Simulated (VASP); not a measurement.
Run report: Ge$_{4}$Br, geometry relaxation (part 1 of 7)

System: Ge$_{4}$Br (slab, 10 atoms in the cell).
Method: Kohn-Sham DFT of a periodic cell, r2SCAN, VASP PAW PBE potentials, recommended, no spin polarisation (VASP 6.6.1).

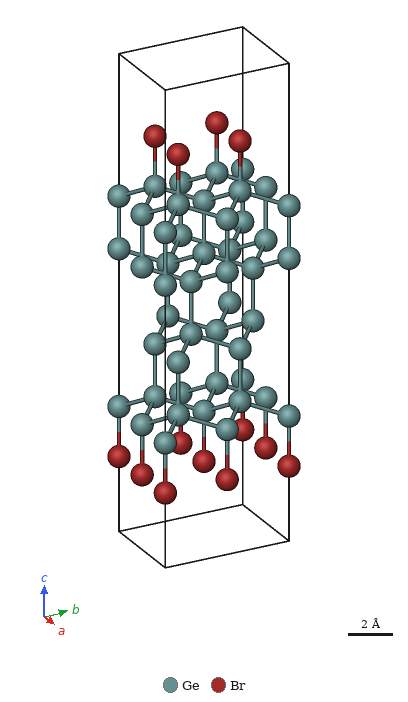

The starting structure (ball-and-stick view of the 2 × 2 repeat of the cell, with the vacuum cut short, seen slightly off an axis). An atom can appear more than once, as a periodic image.

**Summary**

- outcome: converged
- electrons treated: 126
- free energy: −139.0243 eV
- gap on the k-point mesh: 0.51 eV
- final volume: 409.26 Å³
- largest force (length of the vector) at the end: 0.008 eV/Å
- hardware: 4 threads of Intel Xeon (Granite Rapids), 176 GiB of memory available, shared host
- wall time: 78 min (CPU time 5.2 h)
- peak memory: 0.69 GiB

**INCAR**
```
  PREC = Accurate
  ENCUT = 520
  EDIFF = 1E-6
  ISMEAR = 0
  SIGMA = 0.03
  LREAL = F
  LASPH = T
  NELM = 120
  ALGO = Normal
  ISIF = 2
  LWAVE = F
  LCHARG = F
  LDIPOL = T
  IDIPOL = 3
  DIPOL = 0.5 0.5 0.500
  METAGGA = R2SCAN
  LMIXTAU = T
  IBRION = 2
  NSW = 90
  EDIFFG = -0.01
  KPAR = 4
```

**KPOINTS**
```
regular mesh
0
Gamma
  7 7 1
```

**POSCAR**
```
Ge4Br
1.0
    4.0139057700      0.0000000000      0.0000000000
   -2.0069529300      3.4761443400      0.0000000000
    0.0000000000      0.0000000000     29.3313701600
Ge Br
8 2
Direct
    0.0000000000      0.0000000000      0.3184304000
    0.6666670000      0.3333330000      0.3463628800
    0.6666670000      0.3333330000      0.4301671100
    0.3333330000      0.6666670000      0.4580995900
    0.3333330000      0.6666670000      0.5419004100
    1.0000000000      0.0000000000      0.5698328900
    0.0000000000      0.0000000000      0.6536371200
    0.6666670000      0.3333330000      0.6815696000
    0.6666670000      0.3333330000      0.7613476600
    0.0000000000      0.0000000000      0.2386523400
```

Launch command:
```bash
cat potpaw_PBE.64/Ge_d/POTCAR potpaw_PBE.64/Br/POTCAR > POTCAR
mpirun -np 4 vasp_std > vasp.out
```

**OSZICAR**
```
N       E                     dE             d eps       ncg     rms          rms(c)
DAV:   1     0.156798255279E+04    0.15680E+04   -0.61648E+04  1550   0.349E+03
DAV:   2     0.190415985707E+03   -0.13776E+04   -0.13268E+04  1216   0.104E+03
DAV:   3    -0.120768501879E+03   -0.31118E+03   -0.30201E+03  1517   0.256E+02
DAV:   4    -0.151378496229E+03   -0.30610E+02   -0.30172E+02  1400   0.896E+01
DAV:   5    -0.152806532616E+03   -0.14280E+01   -0.14243E+01  1533   0.221E+01    0.853E+00
DAV:   6    -0.149060458362E+03    0.37461E+01   -0.11156E+00  1432   0.146E+01    0.562E+00
DAV:   7    -0.141179114105E+03    0.78813E+01   -0.14270E+00  1570   0.125E+01    0.935E-01
DAV:   8    -0.148771439532E+03   -0.75923E+01   -0.11659E+00  1346   0.996E+00    0.786E-01
DAV:   9    -0.148230246486E+03    0.54119E+00   -0.10307E-01  1448   0.270E+00    0.688E-01
DAV:  10    -0.148094422734E+03    0.13582E+00   -0.97616E-03  1624   0.118E+00    0.516E-01
DAV:  11    -0.145815065095E+03    0.22794E+01   -0.90248E-02  1318   0.295E+00    0.190E-01
DAV:  12    -0.146007757485E+03   -0.19269E+00   -0.13044E-02  1400   0.115E+00    0.156E-01
DAV:  13    -0.145145973417E+03    0.86178E+00   -0.11902E-02  1350   0.840E-01    0.169E-01
DAV:  14    -0.144931687903E+03    0.21429E+00   -0.20978E-03  1533   0.465E-01    0.604E-02
DAV:  15    -0.144267234237E+03    0.66445E+00   -0.78181E-03  1688   0.784E-01    0.363E-02
DAV:  16    -0.143792081752E+03    0.47515E+00   -0.54555E-03  1230   0.553E-01    0.381E-02
DAV:  17    -0.143714363609E+03    0.77718E-01   -0.32096E-04  1661   0.124E-01    0.364E-02
DAV:  18    -0.143715259679E+03   -0.89607E-03   -0.86842E-06  1376   0.228E-02    0.365E-02
DAV:  19    -0.143716732042E+03   -0.14724E-02   -0.37928E-06  1157   0.677E-02    0.366E-02
DAV:  20    -0.143686821343E+03    0.29911E-01   -0.45649E-05  1506   0.329E-01    0.443E-02
DAV:  21    -0.143293965316E+03    0.39286E+00   -0.30345E-03  1697   0.879E-01    0.973E-02
DAV:  22    -0.142879634713E+03    0.41433E+00   -0.48915E-03  1620   0.563E-01    0.165E-01
DAV:  23    -0.142791611641E+03    0.88023E-01   -0.51579E-04  1352   0.169E-01    0.157E-01
DAV:  24    -0.142577548956E+03    0.21406E+00   -0.12662E-03  1394   0.725E-01    0.302E-01
DAV:  25    -0.141856893412E+03    0.72066E+00   -0.16176E-02  1342   0.246E+00    0.749E-01
DAV:  26    -0.141657464594E+03    0.19943E+00   -0.49099E-03  1696   0.724E-01    0.674E-01
DAV:  27    -0.141668798127E+03   -0.11334E-01   -0.47630E-04  1368   0.210E-01    0.693E-01
DAV:  28    -0.141781551296E+03   -0.11275E+00   -0.55221E-04  1218   0.566E-01    0.627E-01
DAV:  29    -0.141510807880E+03    0.27074E+00   -0.27292E-03  1772   0.384E-01    0.705E-01
DAV:  30    -0.141524096443E+03   -0.13289E-01   -0.15256E-04  1576   0.392E-01    0.603E-01
DAV:  31    -0.141180616854E+03    0.34348E+00   -0.49206E-03  1223   0.524E-01    0.498E-01
DAV:  32    -0.140717759444E+03    0.46286E+00   -0.10197E-02  1694   0.726E-01    0.356E-01
DAV:  33    -0.140604003014E+03    0.11376E+00   -0.10312E-03  1829   0.218E-01    0.347E-01
DAV:  34    -0.140603663749E+03    0.33927E-03   -0.83385E-05  1520   0.836E-02    0.353E-01
DAV:  35    -0.140236396719E+03    0.36727E+00   -0.78331E-03  1668   0.496E-01    0.369E-01
DAV:  36    -0.140110363160E+03    0.12603E+00   -0.12761E-03  1856   0.352E-01    0.321E-01
DAV:  37    -0.140112965746E+03   -0.26026E-02   -0.59332E-05  1437   0.467E-02    0.328E-01
DAV:  38    -0.140125964736E+03   -0.12999E-01   -0.12432E-05   994   0.272E-02    0.331E-01
DAV:  39    -0.140102456314E+03    0.23508E-01   -0.68553E-05  1173   0.118E-01    0.340E-01
DAV:  40    -0.139719282738E+03    0.38317E+00   -0.95444E-03  1846   0.706E-01    0.237E-01
DAV:  41    -0.139711252269E+03    0.80305E-02   -0.21268E-04  1528   0.117E-01    0.251E-01
DAV:  42    -0.139736289920E+03   -0.25038E-01   -0.70216E-05  1054   0.705E-02    0.255E-01
DAV:  43    -0.139761930745E+03   -0.25641E-01   -0.67539E-05  1224   0.677E-02    0.254E-01
DAV:  44    -0.139736115882E+03    0.25815E-01   -0.12355E-04  1082   0.134E-01    0.264E-01
DAV:  45    -0.139675274380E+03    0.60842E-01   -0.43677E-04  1418   0.134E-01    0.259E-01
DAV:  46    -0.139586752445E+03    0.88522E-01   -0.10503E-03  1244   0.353E-01    0.226E-01
DAV:  47    -0.139527447868E+03    0.59305E-01   -0.40795E-04  1781   0.173E-01    0.219E-01
DAV:  48    -0.139510590214E+03    0.16858E-01   -0.10509E-04  1500   0.853E-02    0.219E-01
DAV:  49    -0.139474013349E+03    0.36577E-01   -0.34698E-04  1221   0.202E-01    0.199E-01
DAV:  50    -0.139366351805E+03    0.10766E+00   -0.13690E-03  1596   0.289E-01    0.220E-01
DAV:  51    -0.139238157789E+03    0.12819E+00   -0.16557E-03  1220   0.633E-01    0.177E-01
DAV:  52    -0.139242707022E+03   -0.45492E-02   -0.69580E-05  1480   0.562E-02    0.176E-01
DAV:  53    -0.139267919524E+03   -0.25213E-01   -0.81901E-05  1133   0.935E-02    0.171E-01
DAV:  54    -0.138874595701E+03    0.39332E+00   -0.15858E-02  1552   0.538E-01    0.179E-01
DAV:  55    -0.138881201776E+03   -0.66061E-02   -0.26397E-04  1352   0.112E-01    0.178E-01
DAV:  56    -0.138513299785E+03    0.36790E+00   -0.24966E-02  1531   0.895E-01    0.217E-01
DAV:  57    -0.138513171079E+03    0.12871E-03   -0.24889E-04  1440   0.105E-01    0.207E-01
DAV:  58    -0.138520786191E+03   -0.76151E-02   -0.23290E-04  1233   0.175E-01    0.202E-01
DAV:  59    -0.138531083677E+03   -0.10297E-01   -0.29652E-05  1324   0.401E-02    0.201E-01
DAV:  60    -0.138522015094E+03    0.90686E-02   -0.14328E-04  1218   0.116E-01    0.212E-01
DAV:  61    -0.138513638395E+03    0.83767E-02   -0.34552E-04  1212   0.234E-01    0.181E-01
DAV:  62    -0.138319947501E+03    0.19369E+00   -0.13520E-02  1784   0.662E-01    0.206E-01
DAV:  63    -0.138316056842E+03    0.38907E-02   -0.14497E-04  1424   0.739E-02    0.206E-01
DAV:  64    -0.138300471122E+03    0.15586E-01   -0.10393E-04  1157   0.793E-02    0.208E-01
DAV:  65    -0.138302266300E+03   -0.17952E-02   -0.55516E-05   962   0.609E-02    0.212E-01
DAV:  66    -0.138668188280E+03   -0.36592E+00   -0.27554E-02  1776   0.892E-01    0.235E-01
DAV:  67    -0.138618672660E+03    0.49516E-01   -0.59272E-04  1294   0.127E-01    0.237E-01
DAV:  68    -0.138509444170E+03    0.10923E+00   -0.27079E-03  1222   0.304E-01    0.226E-01
DAV:  69    -0.138427673343E+03    0.81771E-01   -0.15282E-03  1212   0.737E-01    0.257E-01
DAV:  70    -0.138378333100E+03    0.49340E-01   -0.96524E-04  1223   0.698E-01    0.304E-01
DAV:  71    -0.138786324973E+03   -0.40799E+00   -0.30290E-02  1224   0.165E+00    0.269E-01
DAV:  72    -0.138630055463E+03    0.15627E+00   -0.47177E-03  1206   0.403E-01    0.291E-01
DAV:  73    -0.138628766161E+03    0.12893E-02   -0.11212E-04  1453   0.923E-02    0.293E-01
DAV:  74    -0.138506926423E+03    0.12184E+00   -0.26285E-03  1740   0.273E-01    0.261E-01
DAV:  75    -0.138552674349E+03   -0.45748E-01   -0.57827E-04  1092   0.142E-01    0.276E-01
DAV:  76    -0.139225484767E+03   -0.67281E+00   -0.61413E-02  1760   0.139E+00    0.335E-01
DAV:  77    -0.139108966483E+03    0.11652E+00   -0.22033E-03  1598   0.269E-01    0.343E-01
DAV:  78    -0.139000210823E+03    0.10876E+00   -0.15744E-03  1670   0.304E-01    0.329E-01
DAV:  79    -0.139039457080E+03   -0.39246E-01   -0.18566E-04  1468   0.153E-01    0.333E-01
DAV:  80    -0.138831038152E+03    0.20842E+00   -0.88524E-03  1302   0.759E-01    0.323E-01
DAV:  81    -0.139152620220E+03   -0.32158E+00   -0.15238E-02  1208   0.134E+00    0.451E-01
DAV:  82    -0.139224969077E+03   -0.72349E-01   -0.87925E-04  1371   0.311E-01    0.450E-01
DAV:  83    -0.139219548408E+03    0.54207E-02   -0.74653E-05  1378   0.722E-02    0.449E-01
DAV:  84    -0.139196733488E+03    0.22815E-01   -0.48720E-05   900   0.102E-01    0.446E-01
DAV:  85    -0.139269093531E+03   -0.72360E-01   -0.88542E-04  1206   0.430E-01    0.453E-01
DAV:  86    -0.139228285703E+03    0.40808E-01   -0.20320E-04  1206   0.226E-01    0.422E-01
DAV:  87    -0.139234312300E+03   -0.60266E-02   -0.16635E-05  1241   0.523E-02    0.416E-01
DAV:  88    -0.139225601443E+03    0.87109E-02   -0.10541E-05  1164   0.311E-02    0.419E-01
DAV:  89    -0.139206257167E+03    0.19344E-01   -0.48067E-05   886   0.571E-02    0.423E-01
DAV:  90    -0.139131664274E+03    0.74593E-01   -0.66876E-04  1406   0.242E-01    0.457E-01
DAV:  91    -0.139144929382E+03   -0.13265E-01   -0.15952E-03  1206   0.724E-01    0.547E-01
DAV:  92    -0.139143495261E+03    0.14341E-02   -0.61544E-05  1368   0.575E-02    0.554E-01
DAV:  93    -0.139121315926E+03    0.22179E-01   -0.67791E-04  1214   0.337E-01    0.482E-01
DAV:  94    -0.139058854105E+03    0.62462E-01   -0.82508E-04  1230   0.235E-01    0.447E-01
DAV:  95    -0.139035498039E+03    0.23356E-01   -0.26262E-04  1252   0.187E-01    0.448E-01
DAV:  96    -0.138627746367E+03    0.40775E+00   -0.27837E-02  1288   0.183E+00    0.444E-01
DAV:  97    -0.138542993575E+03    0.84753E-01   -0.40854E-03  1548   0.751E-01    0.467E-01
DAV:  98    -0.138555308892E+03   -0.12315E-01   -0.37816E-04  1376   0.171E-01    0.468E-01
DAV:  99    -0.138562081079E+03   -0.67722E-02   -0.40074E-05  1373   0.124E-01    0.464E-01
DAV: 100    -0.138583611609E+03   -0.21531E-01   -0.97755E-05  1217   0.121E-01    0.462E-01
DAV: 101    -0.140092551527E+03   -0.15089E+01   -0.17162E-01  1320   0.416E+00    0.201E-01
DAV: 102    -0.140062166366E+03    0.30385E-01   -0.64278E-03  1856   0.926E-01    0.137E-01
DAV: 103    -0.140068588800E+03   -0.64224E-02   -0.80197E-04  1344   0.218E-01    0.150E-01
DAV: 104    -0.139898287018E+03    0.17030E+00   -0.18758E-03  1214   0.537E-01    0.150E-01
DAV: 105    -0.139279986893E+03    0.61830E+00   -0.36074E-02  1480   0.177E+00    0.186E-01
DAV: 106    -0.139416224204E+03   -0.13624E+00   -0.29615E-03  1726   0.513E-01    0.211E-01
DAV: 107    -0.139427231317E+03   -0.11007E-01   -0.13663E-04  1392   0.112E-01    0.199E-01
DAV: 108    -0.139379848164E+03    0.47383E-01   -0.20984E-04  1230   0.891E-02    0.201E-01
DAV: 109    -0.139260259431E+03    0.11959E+00   -0.13901E-03  1742   0.347E-01    0.202E-01
DAV: 110    -0.139192806918E+03    0.67453E-01   -0.50749E-04  1864   0.195E-01    0.202E-01
DAV: 111    -0.139319121926E+03   -0.12632E+00   -0.25602E-03  1222   0.383E-01    0.163E-01
DAV: 112    -0.139290303836E+03    0.28818E-01   -0.15306E-04  1212   0.106E-01    0.152E-01
DAV: 113    -0.139061951366E+03    0.22835E+00   -0.63004E-03  1392   0.762E-01    0.190E-01
DAV: 114    -0.138956706289E+03    0.10525E+00   -0.34255E-03  1566   0.441E-01    0.223E-01
DAV: 115    -0.138963479650E+03   -0.67734E-02   -0.57597E-04  1474   0.182E-01    0.229E-01
DAV: 116    -0.139617998908E+03   -0.65452E+00   -0.40738E-02  1312   0.223E+00    0.194E-01
DAV: 117    -0.139560820184E+03    0.57179E-01   -0.13475E-03  1680   0.323E-01    0.156E-01
DAV: 118    -0.139545571380E+03    0.15249E-01   -0.34566E-04  1316   0.180E-01    0.145E-01
DAV: 119    -0.139457775029E+03    0.87796E-01   -0.84846E-04  1286   0.149E-01    0.138E-01
DAV: 120    -0.139416216344E+03    0.41559E-01   -0.19267E-04  1345   0.749E-02
   1 F= -.13941622E+03 E0= -.13941622E+03  d E =-.139416E+03
       N       E                     dE             d eps       ncg     rms          rms(c)
DAV:   1    -0.139389072555E+03    0.68702E-01   -0.16189E+00  1376   0.523E+00    0.196E-01
DAV:   2    -0.139202359488E+03    0.18671E+00   -0.39012E-02  1486   0.167E+00    0.983E-02
DAV:   3    -0.138851590629E+03    0.35077E+00   -0.27010E-02  1256   0.855E-01    0.776E-02
DAV:   4    -0.138653617671E+03    0.19797E+00   -0.13629E-02  1760   0.602E-01    0.501E-02
DAV:   5    -0.138353434906E+03    0.30018E+00   -0.44368E-02  1328   0.914E-01    0.475E-02
DAV:   6    -0.138187040429E+03    0.16639E+00   -0.31578E-02  1304   0.786E-01    0.450E-02
DAV:   7    -0.138219736375E+03   -0.32696E-01   -0.18019E-02  1360   0.609E-01    0.339E-02
DAV:   8    -0.138262461638E+03   -0.42725E-01   -0.27542E-02  1424   0.886E-01    0.576E-02
DAV:   9    -0.138331529276E+03   -0.69068E-01   -0.12738E-02  1392   0.472E-01    0.312E-02
DAV:  10    -0.138636088003E+03   -0.30456E+00   -0.51551E-02  1256   0.840E-01    0.285E-02
DAV:  11    -0.138743793860E+03   -0.10771E+00   -0.79439E-03  1264   0.365E-01    0.196E-02
DAV:  12    -0.138807899060E+03   -0.64105E-01   -0.37741E-03  1434   0.282E-01    0.185E-02
DAV:  13    -0.138870789331E+03   -0.62890E-01   -0.35199E-03  1316   0.302E-01    0.187E-02
DAV:  14    -0.138908769468E+03   -0.37980E-01   -0.17757E-03  1274   0.213E-01    0.188E-02
DAV:  15    -0.138925617619E+03   -0.16848E-01   -0.49918E-04  1292   0.124E-01    0.174E-02
DAV:  16    -0.138928036376E+03   -0.24188E-02   -0.62353E-05  1404   0.753E-02    0.160E-02
DAV:  17    -0.138947228273E+03   -0.19192E-01   -0.83613E-04  1612   0.182E-01    0.279E-02
DAV:  18    -0.139005071271E+03   -0.57843E-01   -0.42066E-02  1502   0.869E-01    0.816E-02
DAV:  19    -0.139005268457E+03   -0.19719E-03   -0.97561E-04  1432   0.158E-01    0.516E-02
DAV:  20    -0.139005165804E+03    0.10265E-03   -0.22504E-04  1254   0.705E-02    0.481E-02
DAV:  21    -0.139004016413E+03    0.11494E-02   -0.76441E-05   916   0.495E-02    0.560E-02
DAV:  22    -0.139007139256E+03   -0.31228E-02   -0.32025E-03  1475   0.253E-01    0.806E-02
DAV:  23    -0.139006968712E+03    0.17054E-03   -0.54017E-05  1384   0.439E-02    0.888E-02
DAV:  24    -0.139007023614E+03   -0.54902E-04   -0.13134E-04   886   0.575E-02    0.993E-02
DAV:  25    -0.139006494187E+03    0.52943E-03   -0.39106E-04   886   0.920E-02    0.803E-02
DAV:  26    -0.139006495044E+03   -0.85726E-06   -0.20841E-06  1029   0.792E-03
   2 F= -.13900650E+03 E0= -.13900650E+03  d E =0.409721E+00
       N       E                     dE             d eps       ncg     rms          rms(c)
DAV:   1    -0.138961178347E+03    0.45316E-01   -0.14686E+01  1379   0.163E+01    0.619E-01
DAV:   2    -0.138990515731E+03   -0.29337E-01   -0.31404E-01  1426   0.409E+00    0.175E-01
DAV:   3    -0.138997689786E+03   -0.71741E-02   -0.36403E-02  1214   0.179E+00    0.111E-01
DAV:   4    -0.139002520586E+03   -0.48308E-02   -0.60896E-03  1344   0.137E+00    0.631E-02
DAV:   5    -0.139003751224E+03   -0.12306E-02   -0.36348E-03  1798   0.655E-01    0.406E-02
DAV:   6    -0.139003898968E+03   -0.14774E-03   -0.74896E-04  1340   0.220E-01    0.205E-02
DAV:   7    -0.139003877617E+03    0.21351E-04   -0.90659E-04  1468   0.195E-01    0.137E-02
DAV:   8    -0.139004071300E+03   -0.19368E-03   -0.23177E-04  1248   0.124E-01    0.439E-03
DAV:   9    -0.139003944643E+03    0.12666E-03   -0.24212E-04  1134   0.993E-02    0.457E-03
DAV:  10    -0.139004110145E+03   -0.16550E-03   -0.55093E-05  1176   0.405E-02    0.226E-03
DAV:  11    -0.139004445177E+03   -0.33503E-03   -0.12660E-04   990   0.596E-02    0.147E-03
DAV:  12    -0.139004489253E+03   -0.44076E-04   -0.23978E-05   886   0.263E-02    0.168E-03
DAV:  13    -0.139004638354E+03   -0.14910E-03   -0.79982E-05   886   0.374E-02    0.132E-03
DAV:  14    -0.139005191965E+03   -0.55361E-03   -0.23710E-04   886   0.628E-02    0.104E-03
DAV:  15    -0.139005576869E+03   -0.38490E-03   -0.26896E-04   886   0.695E-02    0.117E-03
DAV:  16    -0.139005709509E+03   -0.13264E-03   -0.41920E-05   892   0.300E-02    0.149E-03
DAV:  17    -0.139005836304E+03   -0.12680E-03   -0.25581E-05   886   0.256E-02    0.128E-03
DAV:  18    -0.139005915997E+03   -0.79693E-04   -0.27697E-05   886   0.264E-02    0.335E-04
DAV:  19    -0.139005945826E+03   -0.29829E-04   -0.11417E-05   886   0.167E-02    0.387E-04
DAV:  20    -0.139005950069E+03   -0.42430E-05   -0.32696E-06   904   0.103E-02    0.240E-04
DAV:  21    -0.139005946344E+03    0.37251E-05   -0.27126E-06   886   0.850E-03    0.323E-04
DAV:  22    -0.139005962884E+03   -0.16540E-04   -0.50327E-06   886   0.889E-03    0.188E-04
DAV:  23    -0.139005963073E+03   -0.18945E-06   -0.17219E-07   784   0.294E-03
   3 F= -.13900596E+03 E0= -.13900596E+03  d E =0.410253E+00
       N       E                     dE             d eps       ncg     rms          rms(c)
DAV:   1    -0.138999119667E+03    0.68432E-02   -0.49478E+00  1387   0.950E+00    0.368E-01
DAV:   2    -0.139007739451E+03   -0.86198E-02   -0.10192E-01  1501   0.207E+00    0.103E-01
DAV:   3    -0.139012575112E+03   -0.48357E-02   -0.99546E-03  1308   0.916E-01    0.612E-02
DAV:   4    -0.139012725322E+03   -0.15021E-03   -0.14996E-03  1328   0.826E-01    0.441E-02
DAV:   5    -0.139013121109E+03   -0.39579E-03   -0.77724E-04  1713   0.246E-01    0.289E-02
DAV:   6    -0.139013398806E+03   -0.27770E-03   -0.17094E-04  1350   0.829E-02    0.995E-03
DAV:   7    -0.139013467936E+03   -0.69130E-04   -0.10947E-04  1475   0.824E-02    0.841E-03
DAV:   8    -0.139013591683E+03   -0.12375E-03   -0.40271E-05  1497   0.407E-02    0.292E-03
DAV:   9    -0.139013636213E+03   -0.44529E-04   -0.13070E-05  1271   0.282E-02    0.245E-03
DAV:  10    -0.139013656050E+03   -0.19837E-04   -0.23213E-06   913   0.270E-02    0.939E-04
DAV:  11    -0.139013667845E+03   -0.11795E-04   -0.96672E-07   904   0.905E-03    0.498E-04
```
